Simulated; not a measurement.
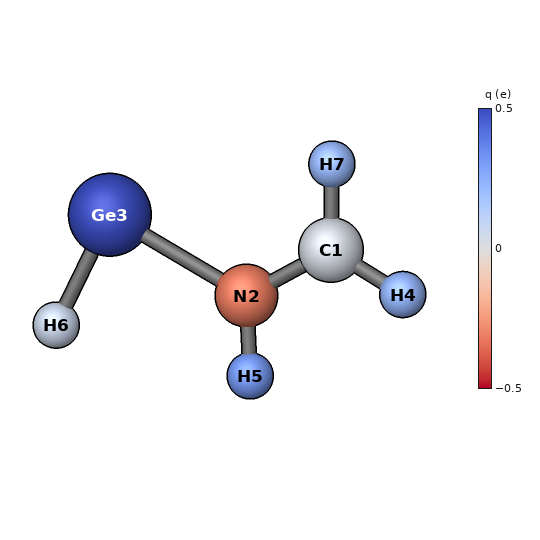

Atoms are coloured by their Mulliken charges. The species has charge +1 and is a spin singlet. Computed geometry: PBE0-D4/def2-TZVP optimisation. No frequency run is at hand to confirm it as a minimum. Method: RKS PBE0-D4/def2-TZVP.

Q: Which atom carries the highest charge (most positive or least negative)?

A: Ge3 (0.50 e).

Q: And the lowest?

A: N2 (−0.31 e).

Give the Mulliken charges atom by atom.

| atom | value (e) |
| --- | --- |
| C1 | 0.03 |
| N2 | −0.31 |
| Ge3 | 0.50 |
| H4 | 0.22 |
| H5 | 0.30 |
| H6 | 0.06 |
| H7 | 0.21 |

Mulliken values depend strongly on the basis set and can even reverse the polarity of a bond.

Timing: the PBE0-D4/def2-TZVP run behind this (7 atoms in its input) took 16 s of wall time on 2 threads of Arm Neoverse V2. The host was shared, and the program was a development build.
